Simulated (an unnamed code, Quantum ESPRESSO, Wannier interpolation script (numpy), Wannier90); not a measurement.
# free-standing square Fe monolayer, spacing 2.822 A: anomalous Hall and Nernst conductivities from Wannier functions, part 3 of 3

Aim: the intrinsic anomalous Hall and Nernst conductivities of free-standing square Fe monolayer, spacing 2.822 A, and how far they are converged.

Quantum ESPRESSO and Wannier90; PBEsol, plane waves, spinors with spin–orbit coupling; Wannier interpolation.

So far. Step 2 (The state with spin–orbit coupling): The run ends ferromagnetic, in the typed pattern.

## (9) Sums over the zone

Level of this step: Wannier interpolation of PBEsol plane-wave DFT on spinors with spin-orbit coupling, PseudoDojo norm-conserving fully relativistic potentials; rigid bands, intrinsic parts; majority spin along the axis (Wannier interpolation script (numpy)).

Now the model is summed over the zone. Several meshes show the convergence; the finer ones use the symmetry of the state to skip equivalent points.

A script takes Wannier90's subspace and gauge as they are, with no iterations of its own, and reads the exact spin matrices. Pairs of states closer than 0.02 eV are damped in the spin and orbital sums (the key broadening serves the optics alone). Meshes are rounded to multiples of the Wannier mesh, and the results are averaged over the point group, which imposes its zeros and equalities. The key l_leaves_out drops the listed p shells from the orbital operator. The cell holds 14.0 Å along the normal, vacuum included. Logs give S/cm of that cell; tables and results give the sheet's conductance, and components with a current or field along the normal have no meaning. The axis is that of the majority spin, which the programs print as a positive magnetization.

File berry.in:

```
seed = w
model = wannier90
reduce_mesh = true
fermi_energy = -1.48343
temperature = 300
threads = 2
electrons = 8
moments = 0.000 0.000 3.204
meshes = 60 60 1  125 125 1  185 185 1
outer_window = -6.44 24.86
frozen_window = -6.44 1.52
l_leaves_out = 2  # p shells of the metals
broadening = 0.2
plane = -0.5 -0.5 -0.0  1 0 0  0 1 0
plane_points = 61
node_window = 0.2
node_mesh = 14
```

On the command line:

```
python berry.py berry.in
```

What it wrote:

```text
Wannier interpolation of Berry-phase quantities

 bands 81, functions 18, k-points 25 (5 5 1), neighbours 6
 states in the outer window: 70 to 79; frozen: 12 to 14
 subspace: Omega_I = 16.2780 A^2 [...]; least singular value of the projections 3.09e-01; [...]; share on the trial orbitals 0.9614
 total spread 26.0196 A^2
   n      centre (A)                     spread (A^2)
   1    0.0000    0.0000    7.0000     2.0584
   2    0.0000    0.0000    7.0000     2.1325
   3    0.0000    0.0000    7.0000     3.1243
   4    0.0000    0.0000    7.0000     3.3761
   5    0.0000    0.0000    7.0000     2.2993
   6    0.0000    0.0000    7.0000     2.3973
[...]
sums are averaged over 16 operations of the point group (8 with time reversal)
 Fermi level of the model for 8 electrons at 300 K: -1.5157 eV (-32 meV from the typed one)
 model ready after 1 s

 anomalous Hall conductivity at the Fermi level (S/cm)
   mesh            T = 0: yz          zx          xy    |  T: yz          zx          xy       seconds   points summed
   60   60    1          0.0         0.0      -177.8  |         0.0         0.0      -197.3       0.9      3600
  125  125    1          0.0         0.0      -177.3  |         0.0         0.0      -196.8       0.6      2275
  185  185    1          0.0         0.0      -177.9  |         0.0         0.0      -197.1       1.2      4750
 mesh 60 60 1: spin Hall z:xy x:yz y:zx     -92.1       0.2       6.1; orbital     586.7    -101.9     -40.8; Nernst   0.000   0.000  -1.175
 mesh 125 125 1: spin Hall z:xy x:yz y:zx     -92.1       0.2       6.3; orbital     586.7    -101.9     -40.8; Nernst   0.000   0.000  -1.176
 mesh 185 185 1: spin Hall z:xy x:yz y:zx     -92.2       0.2       6.3; orbital     586.9    -101.9     -40.8; Nernst   0.000   0.000  -1.175
 largest part removed by the averaging on the shifted mesh 60 60 1 (noise of model and mesh): ahc 0, shc 0, ohc 0

 at the Fermi level, T = 300 K: states below 8.000, density of states 2.527 /eV a cell
 anomalous Nernst conductivity yz zx xy (A/(m K)):     0.000     0.000    -1.175
 plasma energies xx yy zz (eV):    3.455    3.455    0.000
 spin moment of the model (muB):    0.000    0.000    3.274
 orbital moment about the atoms (muB):   0.0000   0.0000   0.1674
 spin Hall conductivity ((hbar/e) S/cm); rows current, columns field
   x         0.0        0.0        0.0
             0.0        0.0        0.2
             0.0       -6.3        0.0
   y         0.0        0.0       -0.2
             0.0        0.0        0.0
             6.3        0.0        0.0
   z         0.0      -92.2        0.0
            92.2        0.0        0.0
             0.0        0.0        0.0
 orbital (atom-centred) Hall conductivity ((hbar/e) S/cm); rows current, columns field
   x         0.0        0.0        0.0
             0.0        0.0     -101.9
             0.0       40.8        0.0
   y         0.0        0.0      101.9
             0.0        0.0        0.0
           -40.8        0.0        0.0
   z         0.0      586.9        0.0
          -586.9        0.0        0.0
             0.0        0.0        0.0
[...]
curvature map on 61 x 61 points: largest |Omega| x y z (A^2)        0.0        0.0       16.4

 touching points of neighbouring bands within 0.2 eV: 7 found (0 s; the search isn't exhaustive)
    k (fractional)              lower band  E-EF (eV)  Chern number
   0.1539  -0.4184   0.0000        8       0.042 line or unresolved
  -0.4184   0.1539   0.0000        8       0.042 line or unresolved
  -0.2810   0.1683   0.0000        8      -0.163 line or unresolved
   0.1683  -0.2810   0.0000        8      -0.163 line or unresolved
  -0.2753  -0.1819   0.0000        8      -0.140 line or unresolved
  -0.1819  -0.2753   0.0000        8      -0.140 line or unresolved
   0.2394   0.2363   0.0000        8      -0.073 line or unresolved

 done after 4 s
```

Elapsed: 4.7 s, on 2 threads of Arm Neoverse V2, shared host; peak memory 0.13 GiB.

Counting electrons on the dense mesh moves the Fermi energy by -32 meV from the typed one; the mesh and smearing of the self-consistent run and the miss of the model all enter. All sums of the script use the moved value.

The model follows the run's bands within 1.5 eV of the Fermi energy to 35 meV r.m.s. and 170 meV at worst, inside the 50 and 400 meV that were set as limits.

On the meshes from coarse to fine the Hall conductance at 300 K reads -0.713, -0.711 and -0.712 e²/h. The last step changes it by under 1 %, so at the Fermi energy the sum has settled for this model.

On the meshes from coarse to fine the spin Hall component z:xy at 300 K reads -0.333, -0.333 and -0.333 (hbar/e) e²/h. The last step changes it by under 1 %, so at the Fermi energy the sum has settled for this model.

T = 300 K, mesh [185, 185, 1]. The anomalous Hall conductivity, xy by shift of the Fermi energy, zero at the neutral filling:

```tsv
shift of the Fermi energy (eV)	anomalous Hall conductivity, xy (e²/h)
-1.4	-0.0840
-1.2	-0.082
-1.0	-0.091
-0.8	-0.118
-0.6	-0.173
-0.4	-0.31
-0.2	-1.55
0.0	-0.712
0.2	-0.117
0.4	-0.046
0.6	0.0210
0.8	-0.059
1.0	0.156
1.2	0.138
1.4	0.0150
```

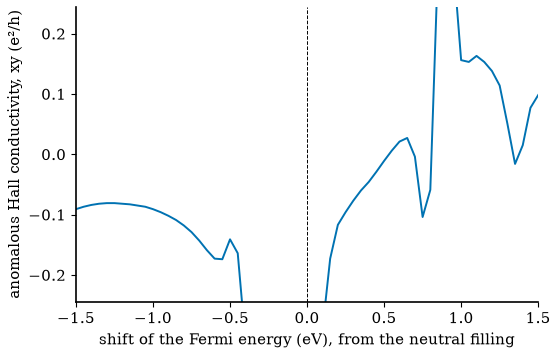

Anomalous Hall conductivity, xy against shift of the Fermi energy.

T = 300 K, mesh [185, 185, 1]. Table of anomalous Nernst conductivity, xy by shift of the Fermi energy, zero at the neutral filling:

```tsv
shift of the Fermi energy (eV)	anomalous Nernst conductivity, xy (nA/K)
-1.4	-0.0130
-1.2	0.00600
-1.0	0.024
-0.8	0.059
-0.6	0.0500
-0.4	1.07
-0.2	-1.14
0.0	-1.64
0.2	-0.202
0.4	-0.088
0.6	-0.0560
0.8	-1.26
1.0	0.431
1.2	0.108
1.4	-0.297
```

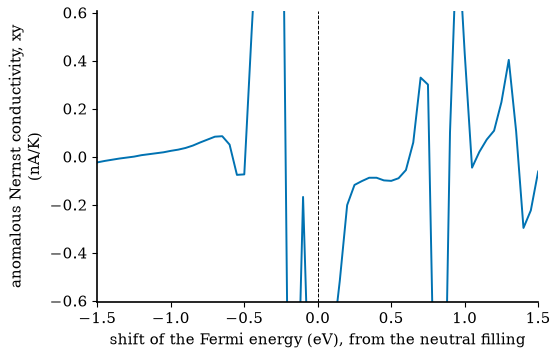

Anomalous Nernst conductivity, xy, plotted against shift of the Fermi energy.

Bands and moments of 0 K. Anomalous Nernst conductivity, xy against T:

```tsv
T (K)	anomalous Nernst conductivity, xy (nA/K)
50	-0.339
100	-0.704
150	-1.05
200	-1.32
300	-1.65
400	-1.83
500	-1.98
```

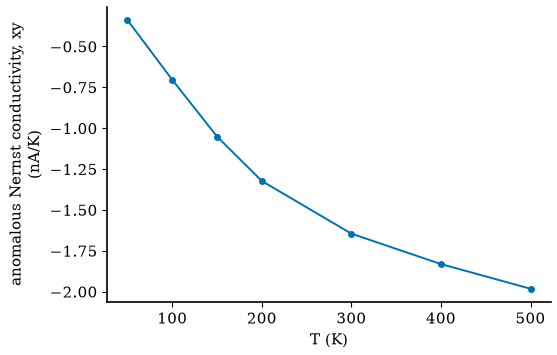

Anomalous Nernst conductivity, xy, plotted against T.

T = 300 K, mesh [185, 185, 1]. Spin Hall conductivity, z:xy against shift of the Fermi energy, zero at the neutral filling:

```tsv
shift of the Fermi energy (eV)	spin Hall conductivity, z:xy ((hbar/e) e²/h)
-1.4	0.0240
-1.2	0.0100
-1.0	-0.005
-0.8	-0.026
-0.6	-0.0690
-0.4	-0.223
-0.2	-0.788
0.0	-0.333
0.2	-0.109
0.4	-0.027
0.6	0.0120
0.8	0.03
1.0	0.12
1.2	0.078
1.4	0.0870
```

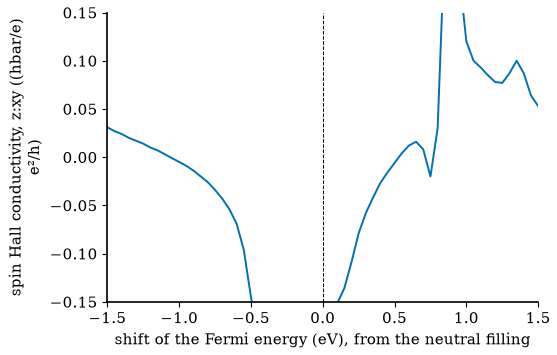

Spin Hall conductivity, z:xy, plotted against shift of the Fermi energy.

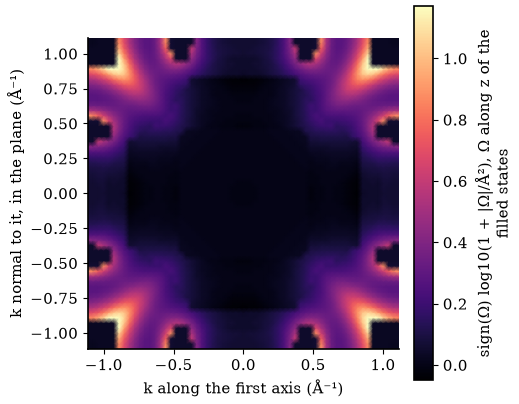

Sign(Ω) log10(1 + |Ω|/Å²), Ω along z of the filled states over k along [1.0, 0.0, 0.0] and k along [0.0, 1.0, 0.0].

## (10) Size in conductance quanta

The log gives -197.1 S/cm for a cell 14.00 Å high. A sheet's conductance is that value times the height: -197.1 S/cm × 14.00×10⁻⁸ cm = -2.759×10⁻⁵ S. One quantum is e²/h = 3.874×10⁻⁵ S, so the sheet carries -0.712 e²/h, whatever the vacuum.

## (11) Results

| Quantity | Value |
| --- | --- |
| state | ferromagnetic |
| anomalous Hall conductivity at 300 K, σ_xy | -0.712 e²/h |
| anomalous Nernst conductivity at 300 K, α_xy | -1.65 nA/K |
| spin Hall conductivity z:xy (spin:current,field) at 300 K | -0.333 (hbar/e) e²/h |
| Wannier functions | 18, miss along the path 35 meV r.m.s. near the Fermi energy |

**Reading.** At 300 K the intrinsic Hall conductivity of the sheet is -0.712 e²/h. The spin Hall conductivity z:xy is -0.333 (hbar/e) e²/h. Within ±1.0 eV this spin Hall component is largest in size, about -0.79, with the Fermi energy shifted by -0.20 eV, and it changes sign in that range; away from zero shift the mesh wasn't checked. A shift of the Fermi energy by ±0.1 eV moves the largest component between -1.09 and -0.291 e²/h, so doping, disorder or another functional can change it much. The curvature on the map reaches about 16 Å². In the results only the spin Hall component with the spin along the moments is given; where spin–orbit splittings are small, it also hangs on the damping of close pairs (0.02 eV here). Only the intrinsic part is computed; wherever there are carriers, scattering adds side-jump and skew parts of either sign. The typed magnetic state was kept; it was not shown to be the lowest, and a real sample may order otherwise. The atoms were not relaxed.

[Logs and program files are shortened in this print: banners, set-up blocks, solver, clock and traceback lines can be left out without a mark of their own.]

[Logs are printed without paths, hosts, clocks, repeated set-up lines and the standing remarks that a program may print on its own settings, such as how far it seeks lower states.]

[Hosts, paths, dates, database ids (printed as entryN), source tags and the programs' standing remarks are cut or masked in the printed files.]

[Where a cell is said to come from a database of computed structures, the database is the Materials Project.]

[Lattice constants of own cells that a recipe calls measured were typed without a cited source.]

[This study's Quantum ESPRESSO runs used version 7.5.]
